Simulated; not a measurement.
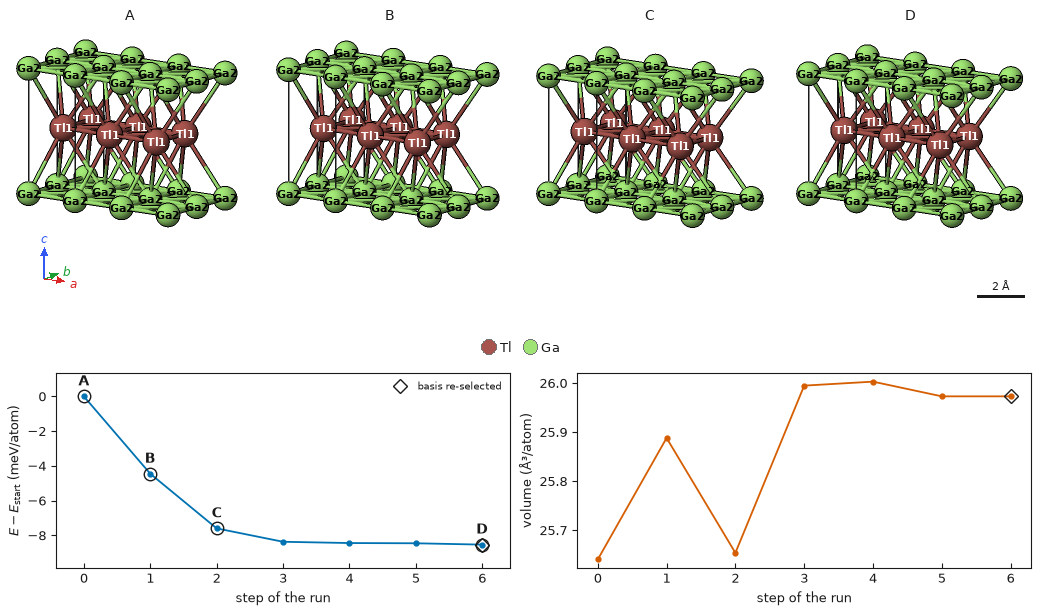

Frames of a relaxation of crystalline TlGa (a generated structure, set up in P-6m2), marked on the history of the run. The picture is a ball-and-stick view of the cell of the calculation, repeated 3 × 2 × 1 with one cell outlined, seen slightly off an axis.

All numbers below come from an electronic-structure code, DFT PBE, scalar-relativistic, plane waves, PAW. Set-up: plane-wave cutoff 420 eV; k-point mesh 18 × 18 × 10; occupations gaussian; smearing width 0.1 eV; no spin polarisation; cell and atoms relaxed; force threshold 0.01 eV/Å; at most 80 steps.

Question: What happens along the run?

Answer: After 5 accepted moves (6 points after the start) the energy has fallen by 8.5 meV per atom. All forces vanish by symmetry, so only the cell relaxes. Pressure: 0.42 GPa at the start and −0.01 GPa at the end. At 1 point the geometry stayed and the basis and grid were re-selected for the new cell (energy shift of 0.1 meV per atom at most each time). The atoms keep their places relative to the cell (all moves are under 0.005 Å). The volume changes by +1.3 %, with a = b 3.288 → 3.383 Å (+2.9 %), c 5.477 → 5.241 Å (−4.3 %). Among the contacts that change: Ga2–Ga2 3.288 → 3.383 Å, Tl1–Tl1 3.288 → 3.383 Å, Tl1–Ga2 3.332 → 3.268 Å. The space group stays P-6m2 (No. 187). Cost: 83 s on 1 thread of Intel(R) Xeon(R) Platinum 8488C (Sapphire Rapids), on a shared host, peak memory 0.57 GiB. Energy changes below include the shifts from bases selected anew. From step 0 to 1: volume +1.0 %, energy −4.5 meV per atom. From step 1 to 2: volume −0.9 %, energy −3.1 meV per atom. From step 2 to 6: volume +1.2 %, energy −0.9 meV per atom.
